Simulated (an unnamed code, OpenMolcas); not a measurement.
## A correction line for B3LYP/6-31G* (spherical functions): atomisation enthalpy at 298 K

The atomisation enthalpy at 298 K in kJ/mol of 7 carbon molecules: x at B3LYP/6-31G* (spherical functions), y from tabulated heats of molecules and atoms (Active Thermochemical Tables, CRC Handbook of Chemistry and Physics). Shapes, held fixed at every level: PBE0-D4/def2-TZVP. Computed values hold a harmonic thermal term (PBE0-D4/def2-TZVP) and the atoms' spin-orbit lowering. Programs: OpenMolcas 26.06.

```
                molecule  x (kJ/mol)  y (kJ/mol)
C3H5Cl (2-chloropropene)        3349        3383
         C4H6 (1-butyne)        3979        4010
      C4H6 (cyclobutene)        3995        4019
          C3H8 (propane)        3998        3999
    C4H6 (1,2-butadiene)        4005           ?
         C4H6 (2-butyne)        4011        4030
      C4H8 (cyclobutane)        4572        4584
```

Q: Fit y = c + s·x to the known rows and predict y for C4H6 (1,2-butadiene).

A: 
1. Means of the 6 rows: x = 3984.00, y = 4004.2.
2. Σ(Δx)² = 750040, Σ(Δx·Δy) = 736142, so the slope is 736142/750040 = 0.98147.
3. Intercept: 4004.2 − (0.98147) × 3984.00 = 94.0. The largest residual of the fit is 19.
4. C4H6 (1,2-butadiene): 94.0 + 0.98147 × 4005 = 4025 kJ/mol.

The tabulated heats give 4013 kJ/mol, so the prediction is off by +12 kJ/mol, within the largest residual. Uncorrected, B3LYP/6-31G* (spherical functions) misses it by -8 kJ/mol, and the other rows by 20 on average. The line makes this one worse. Left out in turn, the other rows are missed by 9 kJ/mol on average, so much of the error is systematic among these molecules. The heats of C3H5Cl come from older tables and can be uncertain by 10 kJ/mol or more.

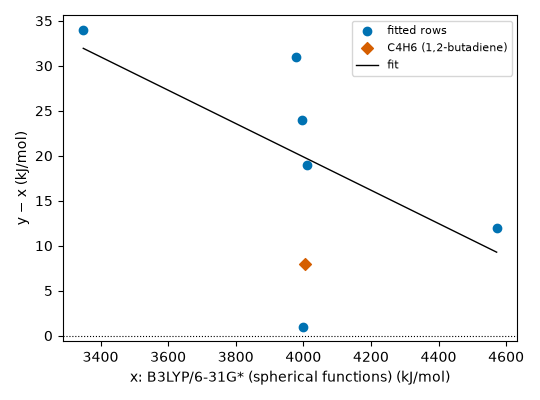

The correction y − x against x, with the fitted line and the withheld molecule.

Run times: PBE0-D4/def2-TZVP vibrational analysis in the unnamed code (5 runs, 9 to 12 atoms), 40 s to 1.9 min each on 2 to 4 threads. The times give a sense of scale. Some hosts were shared, so the times are rough. One program was a development build of the unnamed code.
